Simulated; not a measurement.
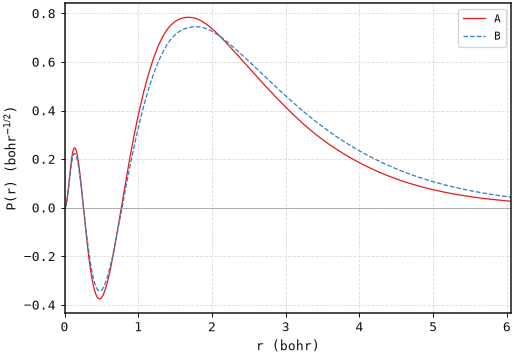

The gadolinium ion Gd²⁺ was computed in two configurations: [Xe] 4f5 5d1 6s2; [Xe] 4f6 5d1 6s1. Computed with the in-house radial solver: scalar-relativistic Kohn-Sham, SCAN, spin-unpolarised, spherical densities, finite nucleus.

The plot shows P(r) = r R(r) of the 5d orbital in both runs (large components where relativistic).

> Which curve belongs to which run?

A is [Xe] 4f5 5d1 6s2 (⟨r⟩ = 2.01 bohr, eigenvalue −22.3 eV); B is [Xe] 4f6 5d1 6s1 (⟨r⟩ = 2.16 bohr, eigenvalue −18.5 eV). The orbital is smaller where the other electrons screen the nucleus less.

Of two timed runs behind this, the shorter took 0.2 s of wall time and the longer 1.3 s, on one thread (processor not recorded).
